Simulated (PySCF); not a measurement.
# CH2N (SMILES [CH]=N) at 5 levels

We compute a comparison of 5 runs (USVWN5/STO-3G, UMP2/STO-3G, UCCSDT/STO-3G, UCISD/STO-3G, FCI/STO-3G) of CH2N. Input form: a Python script.

Program for the calculation: PySCF 2.14.0.

9 further runs of the same task are left out: 9 set aside as unsound or not needed.

## (1) The structure to begin with

CH2N has 4 atoms, charge 0, and is taken as a doublet. SMILES: `[CH]=N`. The N2–H4 distance was set to 2.250 Å, away from the relaxed value. At this shape a bond of the SMILES string is far longer than usual.

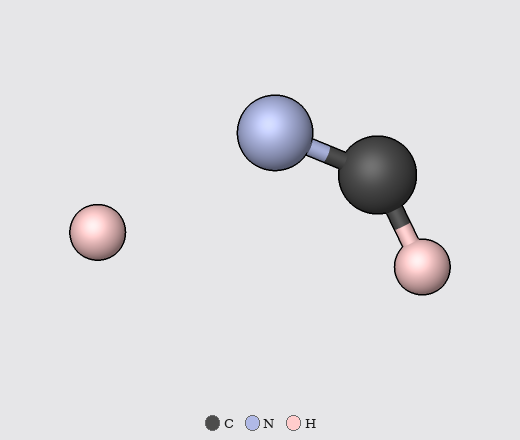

Viewed from a chosen angle; carbon dark grey, nitrogen light blue, hydrogen pink.

## (2) A single-point energy at USVWN5/STO-3G (run 1)

File calc.py:

```python
from pyscf import gto, dft

mol = gto.M(
    atom='''
C    1.271083  -0.382379   1.351168
N    1.133153   0.457141   0.491308
H    0.744493  -1.257189   1.705198
H   -0.491010   0.732250  -1.040720
''',
    basis='sto-3g',
    charge=0,
    spin=1,
    max_memory=1860,
    verbose=4,
)

mf = dft.UKS(mol, xc='svwn')
mf.grids.level = 5
mf.conv_tol = 1e-10
mf.kernel()
if not mf.converged:
    mf = mf.newton().run(mf.mo_coeff, mf.mo_occ)

etot = mf.e_tot
print(f'total energy: {etot:.8f} hartree')
```

Started as:

```
OMP_NUM_THREADS=1 python calc.py
```

The log of the run:

```text
PySCF version 2.14.0

[INPUT] num. atoms = 4
[INPUT] num. electrons = 15
[INPUT] charge = 0
[INPUT] spin (= nelec alpha-beta = 2S) = 1
[INPUT] symmetry False subgroup None
[INPUT] Mole.unit = angstrom
[INPUT] Symbol           X                Y                Z      unit          X                Y                Z       unit  Magmom
[INPUT]  1 C      1.271083000000  -0.382379000000   1.351168000000 AA    2.401998751591  -0.722591585785   2.553337468276 Bohr   0.0
[INPUT]  2 N      1.133153000000   0.457141000000   0.491308000000 AA    2.141348827229   0.863871290310   0.928437562808 Bohr   0.0
[INPUT]  3 H      0.744493000000  -1.257189000000   1.705198000000 AA    1.406887871656  -2.375742896816   3.222357208156 Bohr   0.0
[INPUT]  4 H     -0.491010000000   0.732250000000  -1.040720000000 AA   -0.927874424423   1.383751954713  -1.966675772357 Bohr   0.0

nuclear repulsion = 25.8397490812286
number of shells = 8
number of NR pGTOs = 36
number of NR cGTOs = 12
basis = sto-3g
ecp = {}

[... 81 lines left out ...]
converged SCF energy = -91.8147826558017  <S^2> = 0.75066341  2S+1 = 2.0006633
total energy: -91.81478266 hartree
```

It took 1.9 s on 1 thread of Arm Neoverse V1, shared host; peak memory 0.13 GiB.

## (3) The energy at UMP2/STO-3G (run 2)

File run.py:

```python
from pyscf import gto, mp

system = gto.Mole()
system.atom = '''
C      2.401999    -0.722592     2.553337
N      2.141349     0.863871     0.928438
H      1.406888    -2.375743     3.222357
H     -0.927874     1.383752    -1.966676
'''
system.verbose = 3
system.unit = 'bohr'
system.basis = 'sto-3g'
system.max_memory = 1860
system.spin = 1
system.charge = 0
system.build()

myscf = system.UHF()
myscf.conv_tol = 1e-10
myscf.kernel()
if not myscf.converged:
    myscf = myscf.newton().run(myscf.mo_coeff, myscf.mo_occ)

pt = mp.MP2(myscf, frozen=2).run()
etot = pt.e_tot
print('E = %.10f Eh' % etot)
```

Started as:

```
OMP_NUM_THREADS=1 python run.py
```

The log of the run:

```text
converged SCF energy = -92.1065137227785  <S^2> = 0.75342554  2S+1 = 2.0034226
E(UMP2) = -92.2804917356109  E_corr = -0.173978012832361
E(SCS-UMP2) = -92.2795795130782  E_corr = -0.17306579029961
E = -92.2804917356 Eh
```

Wall time 0.87 s (1 thread of Arm Neoverse V1, shared host); peak memory 0.12 GiB.

## (4) A single-point energy at UCCSDT/STO-3G (run 3)

File start.xyz:

```xyz
4

C      1.271083    -0.382379     1.351168
N      1.133153     0.457141     0.491308
H      0.744493    -1.257189     1.705198
H     -0.491010     0.732250    -1.040720
```

File input.py:

```python
from pyscf import gto, cc

mol = gto.Mole()
mol.atom = 'start.xyz'
mol.basis = 'sto-3g'
mol.spin = 1
mol.max_memory = 1860
mol.verbose = 3
mol.build()

mf = mol.UHF()
mf.conv_tol = 1e-10
mf.kernel()
if not mf.converged:
    mf = mf.newton().run(mf.mo_coeff, mf.mo_occ)

mycc = cc.CCSDT(mf, frozen=2)
mycc.kernel()
e_final = mycc.e_tot
print('Final energy', e_final)
```

Started as:

```
OMP_NUM_THREADS=1 python input.py
```

The log of the run:

```text
converged SCF energy = -92.1065136483095  <S^2> = 0.75342557  2S+1 = 2.0034226
_make_eris_incore_UCCSDT

WARN: A large `blksize_v_aaa` is being used, which may cause large memory consumption
      for storing contraction intermediates. If memory is sufficient, consider using
      `pyscf.cc.uccsdt_highm.UCCSDT` instead.

WARN: A large `blksize_v_aab` is being used, which may cause large memory consumption
      for storing contraction intermediates. If memory is sufficient, consider using
      `pyscf.cc.uccsdt_highm.UCCSDT` instead.

UCCSDT converged
E(UCCSDT) = -92.29011405953855   E_corr = -0.1836004112290645
E_corr(same-spin) = -0.0233929824416693
E_corr(oppo-spin) = -0.160207428787395
Final energy -92.29011405953855
```

It took 1.5 s on 1 thread of Arm Neoverse V1, shared host; peak memory 0.12 GiB.

Run 4 isn't shown in full; the table further down has it.

## (5) A single-point energy at FCI/STO-3G (run 5)

File run.py:

```python
from pyscf import gto, scf, mcscf

molecule = gto.Mole()
molecule.atom = '''
C    1.271083  -0.382379   1.351168
N    1.133153   0.457141   0.491308
H    0.744493  -1.257189   1.705198
H   -0.491010   0.732250  -1.040720
'''
molecule.verbose = 4
molecule.max_memory = 1860
molecule.spin = 1
molecule.basis = 'sto-3g'
molecule.build()

myscf = scf.ROHF(molecule)
myscf.conv_tol = 1e-10
myscf.kernel()
if not myscf.converged:
    myscf = myscf.newton().run(myscf.mo_coeff, myscf.mo_occ)

cas = mcscf.CASCI(myscf, myscf.mo_coeff.shape[-1] - 2, (molecule.nelec[0] - 2, molecule.nelec[1] - 2))  # full CI above the frozen core
cas.fix_spin_(ss=0.75)
cas.kernel()
e_tot = cas.e_tot
print(f'total energy: {e_tot:.8f} hartree')
```

Started as:

```
OMP_NUM_THREADS=1 python run.py
```

The log of the run:

```text
PySCF version 2.14.0

[INPUT] num. atoms = 4
[INPUT] num. electrons = 15
[INPUT] charge = 0
[INPUT] spin (= nelec alpha-beta = 2S) = 1
[INPUT] symmetry False subgroup None
[INPUT] Mole.unit = angstrom
[INPUT] Symbol           X                Y                Z      unit          X                Y                Z       unit  Magmom
[INPUT]  1 C      1.271083000000  -0.382379000000   1.351168000000 AA    2.401998751591  -0.722591585785   2.553337468276 Bohr   0.0
[INPUT]  2 N      1.133153000000   0.457141000000   0.491308000000 AA    2.141348827229   0.863871290310   0.928437562808 Bohr   0.0
[INPUT]  3 H      0.744493000000  -1.257189000000   1.705198000000 AA    1.406887871656  -2.375742896816   3.222357208156 Bohr   0.0
[INPUT]  4 H     -0.491010000000   0.732250000000  -1.040720000000 AA   -0.927874424423   1.383751954713  -1.966675772357 Bohr   0.0

nuclear repulsion = 25.8397490812286
number of shells = 8
number of NR pGTOs = 36
number of NR cGTOs = 12
basis = sto-3g
ecp = {}

[... 47 lines left out ...]
converged SCF energy = -92.1064832229343
[... 1 line left out ...]
******** <class 'pyscf.mcscf.casci.CASCI'> ********
CAS (6e+5e, 10o), ncore = 2, nvir = 0
natorb = False
canonicalization = True
sorting_mo_energy = False
******** <class 'pyscf.fci.addons.SpinPenaltyFCISolver'> ********
max. cycles = 200
conv_tol = 1e-08
davidson only = True
linear dependence = 1e-12
level shift = 0.001
max iter space = 12
nroots = 1
pspace_size = 400
spin = None
Density matrix diagonal elements [1.9874673  1.9763743  1.97368961 1.90392075 1.89215785 1.00032264
 0.1202939  0.10051336 0.02657349 0.01868679]
CASCI converged
CASCI E = -92.2929065021348  E(CI) = -30.0128372716129  S^2 = 0.7500000
total energy: -92.29290650 hartree
```

It took 1.5 s on 1 thread of Arm Neoverse V1, shared host; peak memory 0.13 GiB.

## (6) The series

```tsv
run	level	integration grid	frozen core orbitals	energy (Eh)	dipole moment (D) of the reference	HOMO energy (eV)	LUMO energy (eV)	wall time
1	USVWN5/STO-3G	5	–	-91.814783	1.94	-3.76	-0.11	1.9 s
2	UMP2/STO-3G	–	2	-92.280492	2.15	-10.87	6.30	0.87 s
3	UCCSDT/STO-3G	–	2	-92.290114	2.15	-10.87	6.30	1.5 s
4	UCISD/STO-3G	–	2	-92.273940	2.15	-10.87	6.30	0.83 s
5	FCI/STO-3G	–	2	-92.292907	2.15	–	–	1.5 s
```

## (7) Summary of results

```
                                          quantity         value
                               run 5: total energy  -92.29291 Eh
       run 5: dipole moment (Hartree–Fock density)        2.15 D
run 5: correlation energy (2 core orbitals frozen)    -186.4 mEh
```

**Reading.** Against full CI in this basis: UMP2 +12.4 mEh; UCCSDT +2.8 mEh; UCISD +19.0 mEh. In runs 1, 2, 3, 4, 5 the basis is minimal, so the values are rough. All runs together took 6.6 s, the longest 1.9 s.
